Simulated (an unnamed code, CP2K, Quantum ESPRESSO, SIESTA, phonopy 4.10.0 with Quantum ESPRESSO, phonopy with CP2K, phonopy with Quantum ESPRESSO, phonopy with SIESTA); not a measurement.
## SiTe2 (P-6m2): modes at Γ in several programs

Is this structure of SiTe2 (P-6m2) stable at the zone centre, and do the programs agree?

Calculated with Quantum ESPRESSO 7.5; DFT LDA, plane waves, GBRV ultrasoft pseudopotentials (first level).

### 1. The structure

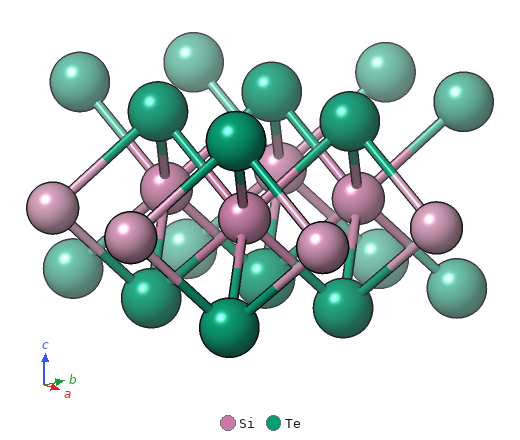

The starting structure, seen slightly off an axis (silicon pink, tellurium teal). 2×2×1 cells are drawn. Some periodic images of atoms are drawn too.

The cell holds 3 atoms: 1 Si and 2 Te. Its edges and angles: a = 3.680 Å, b = 3.680 Å, c = 20.000 Å, α = 90.0°, β = 90.0°, γ = 120.0°. Vacuum lies along c.

### 2. A first look

A cheap run with smearing and empty bands tells whether the crystal has a gap, which sets the smearing width and the k meshes later on.

This step: DFT LDA, scalar-relativistic, plane waves, PAW; PAW set soft_1 (unnamed code).

input.yaml reads:

```yaml
crystal:
  lattice:
    - [3.68, 0.0, 0.0]
    - [-1.84, 3.18697, 0.0]
    - [0.0, 0.0, 20.0]
  atoms:
    - { symbol: Si, position: [0.333333, 0.666667, 0.5] }
    - { symbol: Te, position: [0.666667, 0.333333, 0.59] }
    - { symbol: Te, position: [0.666667, 0.333333, 0.41] }
kpoints:
  mp_grid: { grid: [6, 6, 1] }
hamiltonian:
  xc: lda
  pseudopotentials: { kind: paw, paw: { folder: soft_1 }, xc_functional: pbe }
scf:
  occupations: { method: gaussian, width: 0.1 }
output:
  forces: true
  stress: true
  eigenvalues: true
```

The run is started by

```bash
$ dft run input.yaml --threads 2 --pin off --max-ram 5120MiB --backend cpu --events-out ev --progress --plain --runs-dir out
```

Numbers of over 12 decimals in the logs are rounded to 6 here.

Log:

```text
Warning: the atoms were moved onto the symmetric positions of the space group found under crystal.symmetry.tolerance 1.0e-5 (fractional; no operation is sought that the atoms, as they stand in a round, miss by more than twice it, and no atom is moved by as much as it), and the run uses the moved positions. Before a round's move an operation carried an atom to 4.91e-6 Å from where it should land, the largest such dist [...]
Engine: dft, x86_64-unknown-linux-gnu
Pseudopotentials: kind: paw
Pseudopotential: Si, paw, valence charge 4, recommended cutoff 420 eV (normal), soft_1/Si.paw
Pseudopotential: Te, paw, valence charge 16, recommended cutoff 420 eV (normal), soft_1/Te.paw
Functional definition: SPW92
  exchange = slater_x
  correlation = pw_c
Crystal: 3 atoms, lattice volume = 234.561 Å³
Basis set: ecut = 420 eV, 4603 PW (Γ)
Bands: 22, of which v1, the nominal top of the filled ones, is band 18 counted from 1 (17 counted from 0)
[...]
E_core_change = 1.441615  (= ΣΔE_core)
  E_smearing   = -0.037717  (= −TS)
  E_closure    = -0.000000  (closes the sum)
  Σ components = -14262.067105   (vs F -14262.067105, Δ=0.00e0)
--- Forces (eV/Å), atoms counted from 1 ---
  atom   1  Si     0.00000000    -0.00000000     0.00000000
  atom   2  Te     0.00000000     0.00000000     0.11001437
  atom   3  Te     0.00000000     0.00000000    -0.11001437
  max |Σ_I F_I| component: 6.71e-17 eV/Å
--- Stress (GPa, compression-positive) ---
       -1.466519       0.000000       0.000000
        0.000000      -1.466519       0.000000
        0.000000       0.000000       0.271119
  P = ⅓ Tr σ = -0.8873 GPa (-8.873 kbar)
--- Band table (eV; the first three rows and the last of 7) ---
  k-point 0: bands = [... 14 lower, -0.6021, -0.6021, 0.6180, 0.8024, 0.8024, 2.6130, 2.6130, 3.5586]
  k-point 1: bands = [... 14 lower, -2.7154, -1.2932, -1.1786, 0.3054, 0.9954, 2.4280, 3.3037, 4.0754]
  k-point 2: bands = [... 14 lower, -4.1613, -2.1759, -1.5644, -0.4797, -0.4557, 1.8445, 3.0412, 3.6760]
  k-point 6: bands = [... 14 lower, -4.7700, -3.8191, -3.4866, -0.5930, -0.5495, 0.9599, 3.5193, 4.9963]
[key lines of the parts left out:]
SCF converged after 10 iterations
Free energy (F): -14262.067105 eV
Fermi energy:    -0.524472 eV
```

The job ended after 2 s (2 threads of Intel Xeon at 2.60GHz (Ice Lake), shared host; peak memory 0.42 GiB).

Worked out from the results:

```
gap on the k-mesh : 0 eV
area per atom     : 3.909 Å²
```

No gap opens on this mesh, so smearing is kept.

### 3. The level's own cell, Quantum ESPRESSO LDA

A level has its own equilibrium cell, which is sought here; levels that aren't relaxed below take the first one's cell. Plane waves with GBRV ultrasoft potentials: the basis doesn't move with the atoms and converges with the cutoff.

This step: DFT LDA, plane waves, GBRV ultrasoft pseudopotentials (Quantum ESPRESSO 7.5).

relax.py reads:

```python
import os
import numpy as np
from ase.io import read, write
from ase.calculators.espresso import Espresso, EspressoProfile
from ase.constraints import FixSymmetry
from ase.optimize import BFGS
from ase.filters import FrechetCellFilter

def calculator(label):
    return Espresso(profile=EspressoProfile(command='mpirun -n 2 pw.x -nk 2', pseudo_dir=os.path.abspath('pseudo')), directory=label,
                    pseudopotentials={'Si': 'Si.upf', 'Te': 'Te.upf'}, kpts=(15, 15, 1),
                    input_data=dict(ecutwfc=54.0, ecutrho=324.0, occupations='smearing', smearing='fd', degauss=0.00735, conv_thr=1e-10,
                                    mixing_beta=0.7, electron_maxstep=200, tprnfor=True, tstress=True))

atoms = read('POSCAR')
atoms.set_constraint(FixSymmetry(atoms, symprec=1e-3))
atoms.calc = calculator('relax')
opt = BFGS(FrechetCellFilter(atoms, mask=[1, 1, 0, 0, 0, 1]), trajectory='relax.traj')
if not opt.run(fmax=0.002, steps=80):
    raise RuntimeError('relaxation not converged')
print('cell', atoms.cell.cellpar().round(4), 'volume per atom', round(atoms.get_volume() / len(atoms), 4))
```

POSCAR reads:

```
Si Te
 1.0000000000000000
     3.6800000000000002    0.0000000000000000    0.0000000000000000
    -1.8400000000000001    3.1869700000000001    0.0000000000000000
     0.0000000000000000    0.0000000000000000   20.0000000000000000
 Si  Te 
   1   2
Direct
  0.3333329999999999  0.6666669999999999  0.5000000000000000
  0.6666670000000000  0.3333330000000000  0.5900000000000000
  0.6666670000000000  0.3333330000000000  0.4100000000000000
```

The run is started by

```bash
$ python relax.py
```

Log:

```text
[banners, grids, parts of the stress and lines that vanish by symmetry left out]
[clock times left out]
Step          Energy          fmax
BFGS:    0     -852.227692        0.707902
BFGS:    1     -852.241733        0.654229
BFGS:    2     -852.330222        0.462053
BFGS:    3     -852.336551        0.382767
[...]
BFGS:    7     -852.357468        0.003300
BFGS:    8     -852.357469        0.000526
cell [  3.4982   3.4982  20.      90.      90.     120.    ] volume per atom 70.6519
```

Step by step:

```
step  energy less that of the first step (eV)  largest force (eV/Å)  volume (Å³)
   1                                   0.0000                0.0974       234.56
   2                                  -0.0140                0.1235       232.98
   3                                  -0.1025                0.4621       212.35
   4                                  -0.1089                0.3828       214.50
   5                                  -0.1189                0.2347       215.31
   6                                  -0.1282                0.0482       214.00
   7                                  -0.1297                0.0029       212.45
   8                                  -0.1298                0.0033       211.99
   9                                  -0.1298                0.0005       211.96
```

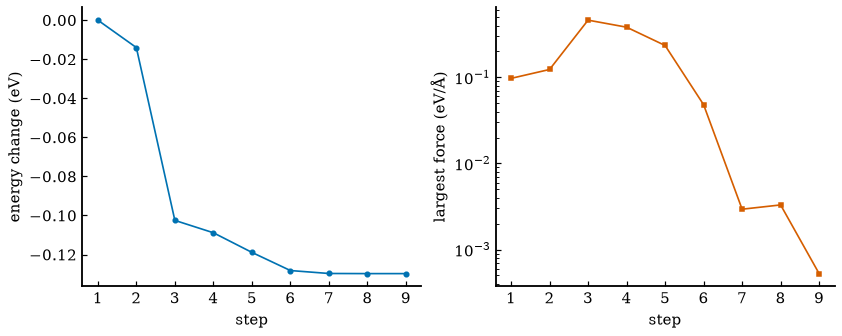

Energy and largest force along the relaxation.

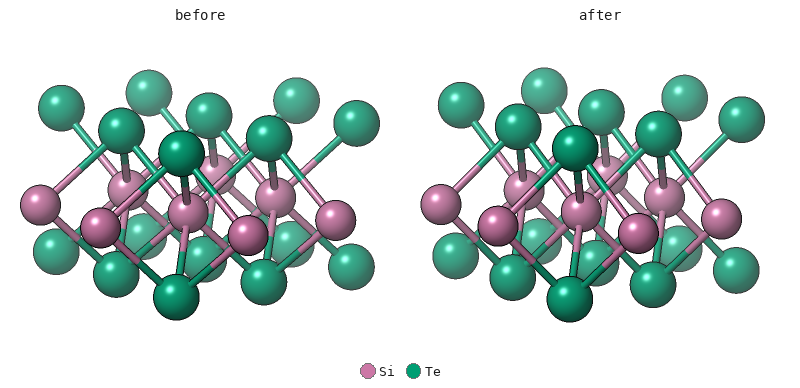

Before and after, at one scale.

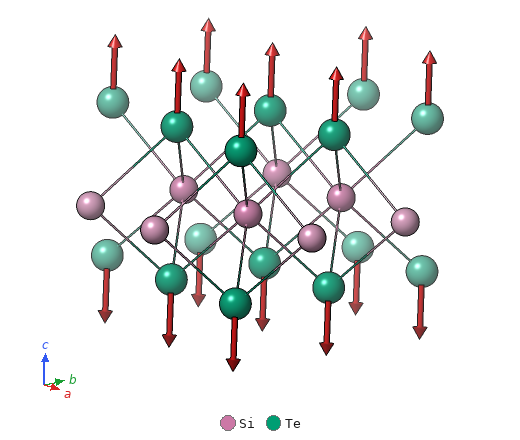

Displacements in the relaxation, exaggerated, measured against the changing cell; the longest in the cell stands for 0.09 Å. 2×2×1 cells are drawn. Some periodic images of atoms are drawn too.

```csv
cell as run,before,after,change
a (Å),3.680,3.498,-4.9 %
b (Å),3.680,3.498,-4.9 %
```

The atoms that moved most (Å, along periodic axes as changes of fractional coordinates times the final cell, across vacuum about the mean position):

```csv
atom,dx,dy,dz,length
Te2,0.000,0.000,0.090,0.090
Te3,0.000,0.000,-0.090,0.090
```

The relaxed structure:

```
CELL_PARAMETERS angstrom
3.49818 0.00000 0.00000
-1.74909 3.02951 0.00000
0.00000 0.00000 20.00000
ATOMIC_POSITIONS crystal
Si 0.33333 0.66667 0.50000
Te 0.66667 0.33333 0.59452
Te 0.66667 0.33333 0.40548
```

Worked out from the results:

- area per atom: 3.533 Å²

The cutoff is raised for this step, since the stress converges more slowly than the forces and a low one would shrink the cell.

### 4. Forces on displaced atoms, Quantum ESPRESSO LDA (own cell)

At the zone centre all cells move alike, so single atoms of the unit cell are moved, by 0.02 Å along the few directions that symmetry leaves unlike. In this tall cell the chosen directions point almost along c, so the in-plane shifts are only some thousandths of an Å and the in-plane and shear modes carry more noise.

forces.py reads:

```python
import os
import numpy as np
from ase.io import read, write
from ase.calculators.espresso import Espresso, EspressoProfile
from glob import glob

def calculator(label):
    return Espresso(profile=EspressoProfile(command='mpirun -n 2 pw.x -nk 2', pseudo_dir=os.path.abspath('pseudo')), directory=label,
                    pseudopotentials={'Si': 'Si.upf', 'Te': 'Te.upf'}, kpts=(15, 15, 1),
                    input_data=dict(ecutwfc=40.0, ecutrho=240.0, occupations='smearing', smearing='fd', degauss=0.00735, conv_thr=1e-10,
                                    mixing_beta=0.7, electron_maxstep=200, tprnfor=True, tstress=False))

forces = []
for name in sorted(glob('POSCAR-*')):
    atoms = read(name, format='vasp')
    atoms.calc = calculator(name.replace('POSCAR', 'disp'))
    forces.append(atoms.get_forces())
    print(name, 'energy', round(atoms.get_potential_energy(), 6), 'eV  largest force', round(float(abs(forces[-1]).max()), 5), 'eV/A', flush=True)
np.save('forces.npy', np.array(forces))
```

POSCAR reads:

```
Si Te
 1.0000000000000000
     3.4981813656787133    0.0000000000000000    0.0000000000000000
    -1.7490906828393566    3.0295139297231066    0.0000000000000000
     0.0000000000000000    0.0000000000000000   20.0000000000000000
 Si  Te 
   1   2
Direct
  0.3333333333333334  0.6666666666666666  0.5000000000000000
  0.6666666666666666  0.3333333333333334  0.5945157000000000
  0.6666666666666666  0.3333333333333334  0.4054843000000000
```

displace.py reads:

```python
import phonopy
from phonopy.interface.calculator import read_crystal_structure, write_supercells_with_displacements

cell, info = read_crystal_structure('POSCAR', interface_mode='vasp')
ph = phonopy.Phonopy(cell, supercell_matrix=[1, 1, 1], primitive_matrix='P')
ph.generate_displacements(distance=0.02)
write_supercells_with_displacements('vasp', ph.supercell, ph.supercells_with_displacements)
ph.save('phonopy_disp.yaml')
print(len(ph.supercells_with_displacements), 'displaced supercells of', len(ph.supercell), 'atoms')
```

The run is started by

```bash
$ python displace.py
$ python forces.py
```

Log:

```text
POSCAR-001 energy -852.356156 eV  largest force 0.06598 eV/A
POSCAR-002 energy -852.356006 eV  largest force 0.08198 eV/A
POSCAR-003 energy -852.355975 eV  largest force 0.08454 eV/A
```

The largest force components lie between 0.066 and 0.085 eV/Å. The forces are taken at 40 Ry, well under the cutoff of the relaxation, so they carry a larger basis error.

### 5. Force constants by phonopy, Quantum ESPRESSO LDA (own cell)

Forces over shifts give the constants, symmetry fills in the rest, and the drift of the forces is removed so that the acoustic modes vanish at Γ.

phonons.py reads:

```python
import numpy as np
import phonopy

ph = phonopy.load('phonopy_disp.yaml', produce_fc=False, is_nac=False)
f = np.load('forces.npy')
ph.forces = f - f.mean(axis=1, keepdims=True)
ph.produce_force_constants()
ph.symmetrize_force_constants()
ph.run_qpoints([[0, 0, 0]])
print('THz', np.round(ph.qpoints.frequencies[0], 3))
ph.set_irreps([0, 0, 0], degeneracy_tolerance=0.05)
ph.show_irreps()
```

The run is started by

```bash
$ python phonons.py
```

Log:

```text
THz [-0.     0.     0.     1.798  1.798  3.603  4.974  4.974  5.687]

-------------------------------
  Irreducible representations
-------------------------------
q-point: [0. 0. 0.]
Point group: -6m2
Point group at q-point: -6m2

Original rotation matrices:

     1         2         3         4         5         6
 --------  --------  --------  --------  --------  --------
  1  0  0  -1  1  0   0 -1  0   1  0  0  -1  1  0   0 -1  0
  0  1  0  -1  0  0   1 -1  0   0  1  0  -1  0  0   1 -1  0
  0  0  1   0  0 -1   0  0  1   0  0 -1   0  0  1   0  0 -1

     7         8         9        10        11        12
 --------  --------  --------  --------  --------  --------
  0 -1  0   1  0  0  -1  1  0   0 -1  0   1  0  0  -1  1  0
 -1  0  0   1 -1  0   0  1  0  -1  0  0   1 -1  0   0  1  0
  0  0 -1   0  0  1   0  0 -1   0  0  1   0  0 -1   0  0  1

Transformation matrix:

 1.000 -0.000  0.000
 0.000  1.000  0.000
 0.000  0.000  1.000

Rotation matrices after transformation matrix:

     E        S3        C3        sgh       C3        S3
 --------  --------  --------  --------  --------  --------
  1  0  0  -1  1  0   0 -1  0   1  0  0  -1  1  0   0 -1  0
  0  1  0  -1  0  0   1 -1  0   0  1  0  -1  0  0   1 -1  0
  0  0  1   0  0 -1   0  0  1   0  0 -1   0  0  1   0  0 -1

    C'2       sgv       C'2       sgv       C'2       sgv
 --------  --------  --------  --------  --------  --------
  0 -1  0   1  0  0  -1  1  0   0 -1  0   1  0  0  -1  1  0
 -1  0  0   1 -1  0   0  1  0  -1  0  0   1 -1  0   0  1  0
  0  0 -1   0  0  1   0  0 -1   0  0  1   0  0 -1   0  0  1

Character table:

  1 (   0.000): Not found. Try adjusting tolerance value in IRREPS.
    ( 3,   0.0) ( 2, 180.0) ( 0,   0.0) ( 1,   0.0) ( 0,   0.0) ( 2, 180.0)
    ( 1, 180.0) ( 1,   0.0) ( 1, 180.0) ( 1,   0.0) ( 1, 180.0) ( 1,   0.0)

  4 (   1.798): E''
    ( 2,   0.0) ( 1,   0.0) ( 1, 180.0) ( 2, 180.0) ( 1, 180.0) ( 1,   0.0)
    ( 0,   0.0) ( 0,   0.0) ( 0,   0.0) ( 0,   0.0) ( 0,   0.0) ( 0,   0.0)

  6 (   3.603): A1'
    ( 1,   0.0) ( 1,   0.0) ( 1,   0.0) ( 1,   0.0) ( 1,   0.0) ( 1,   0.0)
    ( 1,   0.0) ( 1,   0.0) ( 1,   0.0) ( 1,   0.0) ( 1,   0.0) ( 1,   0.0)

  7 (   4.974): E'
    ( 2,   0.0) ( 1, 180.0) ( 1, 180.0) ( 2,   0.0) ( 1, 180.0) ( 1, 180.0)
    ( 0,   0.0) ( 0,   0.0) ( 0,   0.0) ( 0,   0.0) ( 0,   0.0) ( 0,   0.0)

  9 (   5.687): A2''
    ( 1,   0.0) ( 1, 180.0) ( 1,   0.0) ( 1, 180.0) ( 1,   0.0) ( 1, 180.0)
    ( 1, 180.0) ( 1,   0.0) ( 1, 180.0) ( 1,   0.0) ( 1, 180.0) ( 1,   0.0)
```

Numbers from this step:

```yaml
highest_optical_zone_centre_mode_no_lo_to_term: 189.7 cm⁻¹
lowest_optical_zone_centre_mode: 59.96 cm⁻¹
```

No LO-TO term; unit eigenvectors of the mass-weighted matrix. The modes at Γ (shares of kinetic energy by element, %):

| mode | frequency (cm⁻¹) | Si % | Te % |
| --- | --- | --- | --- |
| 1 | 0.0 | 10 | 90 |
| 2 | 0.0 | 10 | 90 |
| 3 | 0.0 | 10 | 90 |
| 4 | 60.0 | 0 | 100 |
| 5 | 60.0 | 0 | 100 |
| 6 | 120.2 | 0 | 100 |
| 7 | 165.9 | 90 | 10 |
| 8 | 165.9 | 90 | 10 |
| 9 | 189.7 | 90 | 10 |

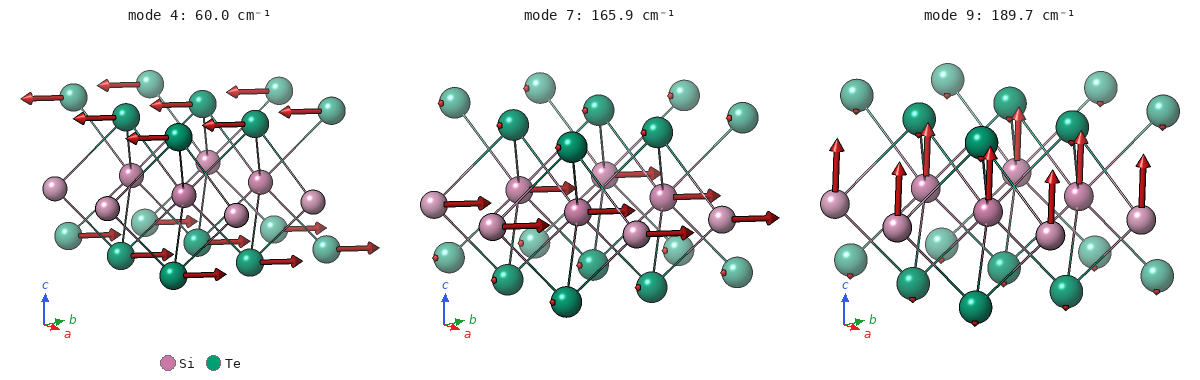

Displacement patterns of modes 4, 7 and 9 at Γ; arrows are exaggerated. 2×2×1 cells are drawn. Some periodic images of atoms are drawn too.

The lowest optical mode at Γ lies at 60 cm⁻¹.

### 6. Atoms to rest in the given cell, CP2K LDA DZVP-MOLOPT-SR-GTH

The cell is kept, and the atoms are brought to rest at this level, so that the force constants belong to its own geometry. Gaussian orbitals (DZVP-MOLOPT-SR-GTH) carry the states and a plane-wave grid the density; both limit the forces.

This step: DFT LDA, Gaussian and plane waves, DZVP-MOLOPT-SR-GTH basis, GTH pseudopotentials (CP2K 2026.2).

relax.py reads:

```python
import os
import numpy as np
from ase.io import read, write
from ase.units import Rydberg
from ase.calculators.cp2k import CP2K
from ase.constraints import FixSymmetry
from ase.optimize import BFGS

INP = '''&FORCE_EVAL
 &DFT
  &XC
   &XC_FUNCTIONAL PADE
   &END
  &END
  &MGRID
   REL_CUTOFF 60
  &END
  &QS
   EPS_DEFAULT 1E-12
  &END
  &KPOINTS
   SCHEME MONKHORST-PACK 15 15 1
   GAMMA_CENTERED T
  &END
  &SCF
   EPS_SCF 2E-8
   SCF_GUESS ATOMIC
   ADDED_MOS 8
   &DIAGONALIZATION
   &END
   &MIXING
    METHOD BROYDEN_MIXING
    ALPHA 0.2
    NBUFFER 10
   &END
   &SMEAR
    METHOD FERMI_DIRAC
    ELECTRONIC_TEMPERATURE 1160
   &END
  &END
 &END
&END'''

def calculator(label):
    return CP2K(command='mpirun -n 2 cp2k.psmp -s', label=label, xc=None, basis_set='DZVP-MOLOPT-SR-GTH', basis_set_file='BASIS_MOLOPT',
                potential_file='GTH_POTENTIALS', pseudo_potential='GTH-PADE', cutoff=800 * Rydberg, max_scf=200,
                stress_tensor=False, print_level='MEDIUM', inp=INP)

atoms = read('POSCAR')
atoms.set_constraint(FixSymmetry(atoms, symprec=1e-3))
atoms.calc = calculator('relax')
opt = BFGS(atoms, trajectory='relax.traj')
if not opt.run(fmax=0.002, steps=80):
    raise RuntimeError('relaxation not converged')
print('cell', atoms.cell.cellpar().round(4), 'volume per atom', round(atoms.get_volume() / len(atoms), 4))
```

POSCAR is that of step 4.

The run is started by

```bash
$ python relax.py
```

Log:

```text
[clock times left out]
Step          Energy          fmax
BFGS:    0     -554.758925        0.002353
BFGS:    1     -554.758925        0.002134
BFGS:    2     -554.758926        0.000001
cell [  3.4982   3.4982  20.      90.      90.     120.    ] volume per atom 70.6519
```

No atom moved by 0.005 Å in the relaxation.

The free energy falls by 0.0 meV an atom, and the optimiser's largest gradient ends at 1.0e-6 eV/Å.

### 7. Displaced cells, CP2K LDA DZVP-MOLOPT-SR-GTH

In this tall cell the chosen directions point almost along c, so the in-plane shifts are only some thousandths of an Å and the in-plane and shear modes carry more noise.

forces.py reads:

```python
import os
import numpy as np
from ase.io import read, write
from ase.units import Rydberg
from ase.calculators.cp2k import CP2K
from glob import glob

INP = '''&FORCE_EVAL
 &DFT
  &XC
   &XC_FUNCTIONAL PADE
   &END
  &END
  &MGRID
   REL_CUTOFF 60
  &END
  &QS
   EPS_DEFAULT 1E-12
  &END
  &KPOINTS
   SCHEME MONKHORST-PACK 15 15 1
   GAMMA_CENTERED T
  &END
  &SCF
   EPS_SCF 2E-8
   SCF_GUESS ATOMIC
   ADDED_MOS 8
   &DIAGONALIZATION
   &END
   &MIXING
    METHOD BROYDEN_MIXING
    ALPHA 0.2
    NBUFFER 10
   &END
   &SMEAR
    METHOD FERMI_DIRAC
    ELECTRONIC_TEMPERATURE 1160
   &END
  &END
 &END
&END'''

def calculator(label):
    return CP2K(command='mpirun -n 2 cp2k.psmp -s', label=label, xc=None, basis_set='DZVP-MOLOPT-SR-GTH', basis_set_file='BASIS_MOLOPT',
                potential_file='GTH_POTENTIALS', pseudo_potential='GTH-PADE', cutoff=800 * Rydberg, max_scf=200,
                stress_tensor=False, print_level='MEDIUM', inp=INP)

forces = []
for name in sorted(glob('POSCAR-*')):
    atoms = read(name, format='vasp')
    atoms.calc = calculator(name.replace('POSCAR', 'disp'))
    forces.append(atoms.get_forces())
    print(name, 'energy', round(atoms.get_potential_energy(), 6), 'eV  largest force', round(float(abs(forces[-1]).max()), 5), 'eV/A', flush=True)
    atoms.calc.close()
np.save('forces.npy', np.array(forces))
```

POSCAR reads:

```
Si Te
 1.0000000000000000
     3.4981813656787133    0.0000000000000000    0.0000000000000000
    -1.7490906828393566    3.0295139297231066    0.0000000000000000
     0.0000000000000000    0.0000000000000000   20.0000000000000000
 Si  Te 
   1   2
Direct
  0.3333333333333332  0.6666666666666666  0.5000000000000000
  0.6666666666666666  0.3333333333333333  0.5945337000000001
  0.6666666666666666  0.3333333333333333  0.4054663000000000
```

displace.py is that of step 4.

The run is started by

```bash
$ python displace.py
$ python forces.py
```

Log:

```text
POSCAR-001 energy -554.758358 eV  largest force 0.05622 eV/A
POSCAR-002 energy -554.758157 eV  largest force 0.07678 eV/A
POSCAR-003 energy -554.758135 eV  largest force 0.07999 eV/A
```

Worked out from the results:

| Quantity | Value |
| --- | --- |
| net force left over, by displaced cell | 0, 0, 0 eV/Å |

The largest force components lie between 0.056 and 0.080 eV/Å.

(Continued in part 2 of 2.)

[Host names and launcher messages were left out of these logs when they were recorded.]

[Logs are printed without paths, hosts, clocks, repeated set-up lines and the standing remarks that a program may print on its own settings, such as how far it seeks lower states.]

[Hosts, paths, dates, database ids (printed as entryN), source tags and the programs' standing remarks are cut or masked in the printed files.]
